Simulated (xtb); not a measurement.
# C6H8 (1,3-Cyclohexadiene): GFN2-xTB

What is the energy change on altering one bond length of C6H8 (1,3-Cyclohexadiene) at GFN2-xTB? 

Program for the calculation: xtb 6.7.1.

5 further runs of the same task are left out: 5 set aside as unsound or not needed.

### Step 1. Starting point

C6H8 has 14 atoms, charge 0, and is taken as a singlet. As SMILES, `C1=CCCC=C1`. The shape is that of a PBE0-D4/def2-TZVP optimisation.

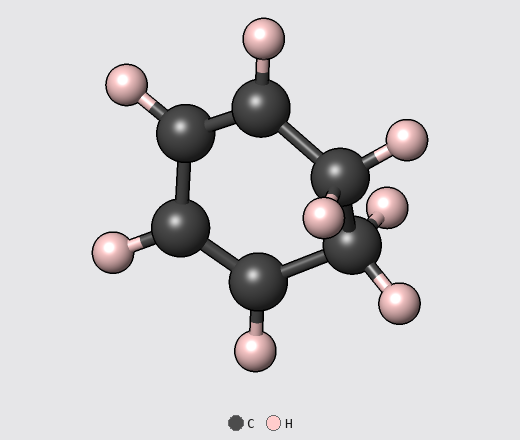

The structure, seen from a chosen angle (carbon dark grey, hydrogen pink).

### Step 2. Energy and gradient at GFN2-xTB

.CHRG reads:

```
0
```

.UHF reads:

```
0
```

geom.xyz reads:

```xyz
14
start
C     -0.368800    -1.509750     0.053650
C      0.417410    -0.957880     0.981200
C      0.929420     0.439410     0.800870
C     -0.059100     1.301560     0.025840
C     -0.609540     0.573900    -1.163530
C     -0.762120    -0.752170    -1.127710
H     -0.705760    -2.535870     0.154260
H      0.744910    -1.532050     1.841590
H      1.155780     0.899310     1.765970
H      1.883990     0.389860     0.254650
H      0.413370     2.239770    -0.275330
H     -0.899610     1.579070     0.680470
H     -0.938120     1.145490    -2.025230
H     -1.201810    -1.280690    -1.966710
```

The run is started by

```
$ xtb --grad --json -- geom.xyz > geom.out 2> xtb.err
```

Output (excerpt; [...] marks lines left out):

```text
* xtb version 6.7.1
[...]
          :  # basis functions                  32          :
[...]
          :  # electrons                        32          :
[...]
          :  Hamiltonian                  GFN2-xTB          :
[...]
          :  net charge                          0          :
          :  unpaired electrons                  0          :
[...]
   *** convergence criteria satisfied after 9 iterations ***
[...]
         ::                     SUMMARY                     ::
         :::::::::::::::::::::::::::::::::::::::::::::::::::::
         :: total energy             -16.879296486209 Eh    ::
         :: gradient norm              0.014594493671 Eh/a0 ::
         :: HOMO-LUMO gap              3.411195807037 eV    ::
         ::.................................................::
         :: SCC energy               -17.176978119955 Eh    ::
         :: -> isotropic ES            0.001643083445 Eh    ::
         :: -> anisotropic ES          0.003874628272 Eh    ::
         :: -> anisotropic XC          0.012192071754 Eh    ::
         :: -> dispersion             -0.009002405216 Eh    ::
         :: repulsion energy           0.297681633746 Eh    ::
         :: add. restraining           0.000000000000 Eh    ::
         :: total charge              -0.000000000000 e     ::
         :::::::::::::::::::::::::::::::::::::::::::::::::::::
[...]
        16        2.0000           -0.3637693              -9.8987 (HOMO)
        17                         -0.2384102              -6.4875 (LUMO)
[...]
     #   Z          covCN         q      C6AA      α(0)
     1   6 C        2.904    -0.037    28.923     8.818
     2   6 C        2.899    -0.034    28.847     8.806
     3   6 C        3.811    -0.051    21.472     6.596
     4   6 C        3.811    -0.051    21.472     6.596
     5   6 C        2.899    -0.034    28.847     8.806
     6   6 C        2.904    -0.037    28.923     8.818
     7   1 H        0.925     0.025     2.663     2.552
     8   1 H        0.925     0.025     2.663     2.552
     9   1 H        0.924     0.034     2.527     2.486
    10   1 H        0.923     0.038     2.475     2.460
    11   1 H        0.924     0.034     2.527     2.486
    12   1 H        0.923     0.038     2.475     2.460
    13   1 H        0.925     0.025     2.663     2.552
    14   1 H        0.925     0.025     2.663     2.552
[...]
     #   Z sym  total        # sym  WBO       # sym  WBO       # sym  WBO
 ---------------------------------------------------------------------------
     1   6 C    3.992 --     2 C    1.848     6 C    1.107     7 H    0.969
     2   6 C    3.991 --     1 C    1.848     3 C    1.024     8 H    0.970
                             5 C    0.118
     3   6 C    3.999 --     2 C    1.024     4 C    1.005     9 H    0.972
                            10 H    0.955
     4   6 C    3.999 --     5 C    1.024     3 C    1.005    11 H    0.972
                            12 H    0.955
     5   6 C    3.991 --     6 C    1.848     4 C    1.024    13 H    0.970
                             2 C    0.118
     6   6 C    3.992 --     5 C    1.848     1 C    1.107    14 H    0.969
     7   1 H    0.999 --     1 C    0.969
     8   1 H    0.999 --     2 C    0.970
     9   1 H    0.999 --     3 C    0.972
[...]
molecular dipole:
                 x           y           z       tot (Debye)
 q only:        0.083       0.166       0.079
   full:        0.093       0.185       0.088       0.573
molecular quadrupole (traceless):
[...]
          | TOTAL ENERGY              -16.879296486209 Eh   |
          | GRADIENT NORM               0.014594493671 Eh/α |
          | HOMO-LUMO GAP               3.411195807037 eV   |
           -------------------------------------------------
[...]
```

Standard error:

```text
normal termination of xtb
```

Wall time 0.034 s (1 thread of Intel Xeon Platinum 8488C (Sapphire Rapids), shared host).

### Step 3. The distorted shape at the same level

input.inp reads:

```
$chrg 0
$spin 0
$end
```

input.xyz reads:

```xyz
14

C     -0.54988800    -1.87766900    -0.71842900
C      0.23632200    -1.32579900     0.20912100
C      0.74833200     0.07149100     0.02879100
C     -0.24018800     0.93364100    -0.74623900
C     -0.79062800     0.20598100    -1.93560900
C     -0.94320800    -1.12008900    -1.89978900
H     -0.88684800    -2.90378900    -0.61781900
H      0.56382200    -1.89996900     1.06951100
H      1.15578000     0.89931000     1.76597000
H      1.70290200     0.02194100    -0.51742900
H      0.23228200     1.87185100    -1.04740900
H     -1.08069800     1.21115100    -0.09160900
H     -1.11920800     0.77757100    -2.79730900
H     -1.38289800    -1.64860900    -2.73878900
```

The run is started by

```
$ xtb input.xyz --json --grad -I input.inp | tee xtb.out
```

Output (excerpt; [...] marks lines left out):

```text
* xtb version 6.7.1
[...]
          :  # basis functions                  32          :
[...]
          :  # electrons                        32          :
[...]
          :  Hamiltonian                  GFN2-xTB          :
[...]
          :  net charge                          0          :
          :  unpaired electrons                  0          :
[...]
   *** convergence criteria satisfied after 12 iterations ***
[...]
         ::                     SUMMARY                     ::
         :::::::::::::::::::::::::::::::::::::::::::::::::::::
         :: total energy             -16.769346103033 Eh    ::
         :: gradient norm              0.074688116134 Eh/a0 ::
         :: HOMO-LUMO gap              2.406820909577 eV    ::
         ::.................................................::
         :: SCC energy               -17.050439907164 Eh    ::
         :: -> isotropic ES            0.002971438608 Eh    ::
         :: -> anisotropic ES          0.002646949726 Eh    ::
         :: -> anisotropic XC          0.013921530835 Eh    ::
         :: -> dispersion             -0.009738178551 Eh    ::
         :: repulsion energy           0.281093804131 Eh    ::
         :: add. restraining           0.000000000000 Eh    ::
         :: total charge               0.000000000000 e     ::
         :::::::::::::::::::::::::::::::::::::::::::::::::::::
[...]
        16        2.0000           -0.3720109             -10.1229 (HOMO)
        17                         -0.2835618              -7.7161 (LUMO)
[...]
molecular dipole:
                 x           y           z       tot (Debye)
 q only:       -0.209      -0.149      -0.527
   full:       -0.190      -0.121      -0.502       1.399
molecular quadrupole (traceless):
[...]
          | TOTAL ENERGY              -16.769346103033 Eh   |
          | GRADIENT NORM               0.074688116134 Eh/α |
          | HOMO-LUMO GAP               2.406820909577 eV   |
           -------------------------------------------------
[...]
```

Standard error:

```text
normal termination of xtb
```

Run time: 0.033 s. Hardware: 1 thread of Intel Xeon Platinum 8488C (Sapphire Rapids), shared host.

### Step 4. Outcome

At GFN2-xTB:

| quantity | value |
| --- | --- |
| first shape: total energy | -16.87930 Eh |
| first shape: dipole moment | 0.57 D |
| first shape: HOMO energy | -9.90 eV |
| first shape: LUMO energy | -6.49 eV |
| first shape: HOMO–LUMO gap | 3.41 eV |
| first shape: dispersion energy | -23.64 kJ/mol |
| first shape: largest force on an atom | 0.311 eV/Å |
| first shape: mean polarisability (D4 model) | 68.5 bohr³ |
| distorted shape: total energy | -16.76935 Eh |
| distorted shape: dipole moment | 1.40 D |
| distorted shape: HOMO energy | -10.12 eV |
| distorted shape: LUMO energy | -7.72 eV |
| distorted shape: HOMO–LUMO gap | 2.41 eV |
| distorted shape: dispersion energy | -25.57 kJ/mol |
| distorted shape: largest force on an atom | 3.289 eV/Å |
| distorted shape: mean polarisability (D4 model) | 74.9 bohr³ |
| energy change with the C3–H9 bond stretched from 1.093 to 1.967 Å | 2.992 eV |

In words: With the C3–H9 bond stretched from 1.093 to 1.967 Å the energy rises by 2.99 eV (289 kJ/mol). The first shape isn't relaxed at this level, so the change isn't measured from a minimum. The largest force (first shape) is 0.31 eV/Å: the shape isn't a stationary point for this species at this level. Mulliken charges (distorted shape) run from -0.13 on H9 to +0.06 on H12.
